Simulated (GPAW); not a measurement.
## B/Pt(100): dipole along the normal against field, fitted and tested on a withheld row

System: B/Pt(100), 4 Pt and 1 B in the cell. Cell as run: a = 2.772, b = 2.772, c = 20.879 Å, angles 90.0, 90.0, 90.0°, 5 atoms. From the study “Screening of a field by B/Pt(100)”.

Method: GPAW, PAW setups; slab in vacuum, relaxation; induced dipole against applied field (GPAW 26.7.0). Settings shared by all rows: cutoff 500 eV. The in-plane lattice was kept as typed, which isn't the functional's own and leaves some strain; spin-orbit coupling and temperature are left out.

Results; the value marked ? is withheld:

| field (V/Å) | dipole along the normal (e·Å) |
| --- | --- |
| -0.2 | -0.0104 |
| -0.1 | 0.0303 |
| -0.05 | 0.0506 |
| 0 | ? |
| 0.05 | 0.0914 |
| 0.1 | 0.1117 |
| 0.2 | 0.1524 |
| 0.3 | 0.1931 |

What dipole along the normal should the row at field = 0 V/Å hold? Fit a suitable law to the other rows.

**Law.** In a weak field the induced dipole is proportional to the field, so the points should lie on a straight line whose intercept is the permanent dipole. In symbols, p = c0 + c1 F, with dipole along the normal in e·Å.

**Fit.** Least squares on 7 rows: the means are 0.0428571 for F and 0.0884429 for the value; the sums about the means are Sxx = 0.182143 and Sxy = 0.0741371. So c1 = Sxy/Sxx = 0.407027 and c0 = 0.0884429 − c1 × 0.0428571 = 0.070999.

| field (V/Å) | computed | fit | computed − fit |
| --- | --- | --- | --- |
| -0.2 | -0.0104 | -0.01041 | 0.00001 |
| -0.1 | 0.0303 | 0.03030 | 0.00000 |
| -0.05 | 0.0506 | 0.05065 | -0.00005 |
| 0.05 | 0.0914 | 0.09135 | 0.00005 |
| 0.1 | 0.1117 | 0.11170 | 0.00000 |
| 0.2 | 0.1524 | 0.15240 | 0.00000 |
| 0.3 | 0.1931 | 0.19311 | -0.00001 |

The slope, 0.407 e Å²/V, is the response of the cell; times 14.40 eV Å it is a polarisability volume α of 5.86 Å³. Over the cell's area of 7.683 Å², 4πα/A = 9.59 Å, which in a slab model is d (1 − 1/ε).

**Prediction.** At field = 0 V/Å the law predicts 0.07100 e·Å. The computed value is 0.0711 e·Å, 0.00010 above the prediction (0.1 % of it). The row lies between fitted rows, so this is an interpolation. The miss is 3.8 times the rms residual of the fit, 0.00003.

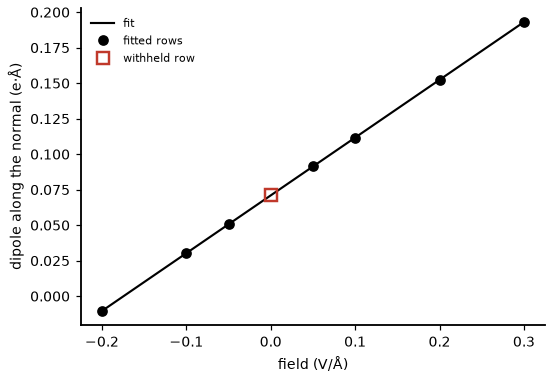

The rows, the fitted law and the withheld row.

Wall times in the study that this comes from, which may hold more runs than are used here (GPAW, whole script, PBE, BPt4, 5 atoms, k-mesh 11×11, cutoff 500 eV): 8 runs, 3 to 11 min each, on 1 thread of Arm Neoverse V2, shared host.

[Hosts, paths, dates, database ids (printed as entryN), source tags and the programs' standing remarks are cut or masked in the printed files.]
